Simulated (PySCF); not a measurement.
Input

```
{"job": {"kind": "nmr", "xc": "PBE0", "basis": "pcSseg-1", "solvent": "dichloromethane", "every": 1, "pop": false}, "charge": -1, "multiplicity": 1}
P     -1.516299     0.402013     0.276376
Ge     0.865158     0.833251    -0.402795
Cl     1.672673    -1.321662    -0.591229
H     -0.873091    -0.788500     0.492386
H     -1.505169    -0.068744    -1.025492
H      1.376191     0.951323     1.236794
```

Command:

```sh
OMP_NUM_THREADS=1 python ens_run.py task.json out
```

Geometry: GFN2-xTB, coordinate held.

Level of theory: PySCF, PBE0/pcSseg-1, SCF density, in a dichloromethane solvent model, non-relativistic.

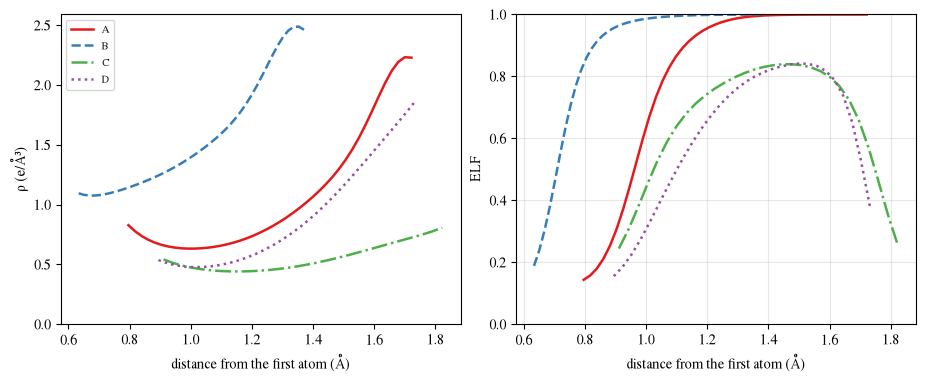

ClGeH3P (SMILES [PH2][GeH-][Cl]) (charge −1). Total electron density and electron localisation function along straight lines between neighbouring atoms. The curves leave out the atomic cores.

**Which curve belongs to which contact (Ge–Cl, Ge–H, Ge–P and P–H)? The first atom named is at distance zero.**

Curve A: Ge–H (1.72 Å): ρ at the midpoint is about 0.71 e/Å³; the ELF climbs to about 1 towards the hydrogen. Curve B: P–H (1.37 Å): ρ at the midpoint is about 1.1 e/Å³; the ELF climbs to about 1 towards the hydrogen. Curve C: Ge–P (2.51 Å): the density is about 0.45 e/Å³ at the midpoint; the ELF peaks at about 0.85 in the valence shell of P, 1.0 Å from its nucleus, and is about 0.80 at the midpoint. Curve D: Ge–Cl (2.31 Å): ρ is about 0.53 e/Å³ halfway, with its minimum of 0.48 e/Å³ about 1.0 Å from Ge; the ELF peaks at about 0.85 in the valence shell of Cl, 0.8 Å from its nucleus, and is about 0.60 at the midpoint.

The PBE0/pcSseg-1 NMR shielding run behind this (6 atoms in its input) needed 8 s of wall time on one thread of Arm Neoverse V1, with a peak memory of 0.48 GiB. The host was shared, so the time is rough.
